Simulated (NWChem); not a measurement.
# Single-point calculation, with input and output: CH$_{4}$ClGa

The run: single-point calculation of CH$_{4}$ClGa, multiplicity 3. Method and program: M06-2X/def2-SVP, UKS (NWChem 7.3.0).

The geometry is that of the parent species in another charge or spin state. The geometry comes from this level: PBE0-D4/def2-TZVP.

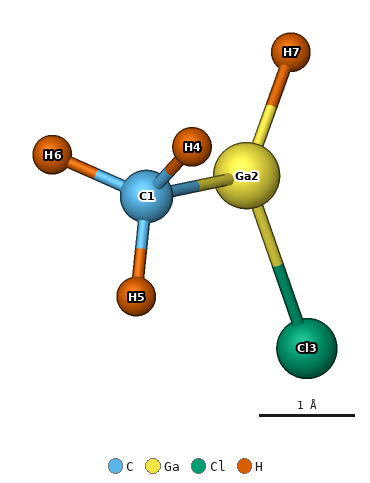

**Figure 1.** The input geometry (ball-and-stick view, seen at a tilt; atoms are numbered from 1 in the order of the input). Sticks mark near contacts. Bond lengths as drawn: Cl–Ga 2.16 Å, C–Ga 1.95 Å, C–H 1.09 Å and Ga–H 1.56 Å.

### Summary

- outcome: converged
- total energy: −2424.960555 hartree
- basis functions: 84
- ⟨S²⟩: 2.009
- dipole moment: 2.71 D
- hardware: 1 thread of Intel Xeon (Sapphire Rapids), 16 GiB of memory available, shared host
- wall time: 87 s
- peak memory: 0.14 GiB

### Input file
```python
from ase import Atoms
from ase.calculators.nwchem import NWChem

molecule = Atoms('CGaClHHHH', positions=[
    [-0.730500, 0.588300, -0.200700],
    [0.846300, -0.538100, 0.035700],
    [0.865000, -1.794800, 1.792800],
    [-0.435900, 1.637200, -0.283800],
    [-1.418300, 0.473600, 0.636300],
    [-1.245900, 0.318700, -1.126000],
    [2.119300, -0.684800, -0.854300],
])

calc = NWChem(
    label='ch4clga',
    theory='dft',
    memory='2200 mb',
    basis='def2-SVP',
    basispar='spherical bse',
    dft={'xc': 'm06-2x', 'mult': '3', 'grid': 'xfine', 'convergence': 'energy 1e-08', 'iterations': '100', 'mulliken': None},
    task='energy',
)
molecule.calc = calc

print("Total energy (eV):", round(molecule.get_potential_energy(), 6))
```

### File ch4clga.nwi
```
title "ch4clga"

permanent_dir ch4clga

scratch_dir ch4clga

start ch4clga

geometry units angstrom nocenter noautosym noautoz
  C  -7.3050000000000004e-01 5.8830000000000005e-01 -2.0069999999999999e-01
  Ga 8.4630000000000005e-01 -5.3810000000000002e-01 3.5700000000000003e-02
  Cl 8.6499999999999999e-01 -1.7948000000000000e+00 1.7927999999999999e+00
  H  -4.3590000000000001e-01 1.6372000000000000e+00 -2.8380000000000000e-01
  H  -1.4182999999999999e+00 4.7360000000000002e-01 6.3629999999999998e-01
  H  -1.2459000000000000e+00 3.1869999999999998e-01 -1.1259999999999999e+00
  H  2.1193000000000000e+00 -6.8479999999999996e-01 -8.5429999999999995e-01
end

memory 2200 mb

basis spherical bse noprint
   * library def2-SVP
end

dft
  xc m06-2x
  mult 3
  grid xfine
  convergence energy 1e-08
  iterations 100
  mulliken
end

task dft energy
```

Command:
```bash
export ASE_NWCHEM_COMMAND="nwchem PREFIX.nwi > PREFIX.nwo"
python run.py
```

### What the program printed
```
Total energy (eV): -65986.537764
```

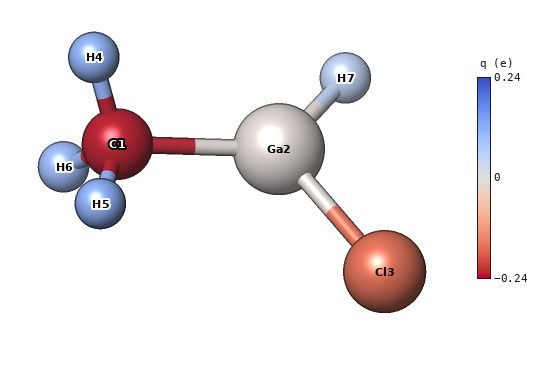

**Figure 2.** Mulliken charges, as the colour of each atom (ball-and-stick view, seen at a tilt; atoms are numbered from 1 in the order of the input; Mulliken charges depend strongly on the basis). By element: C −0.23, Ga −0.01, Cl −0.16 and H +0.06 to +0.11 e.
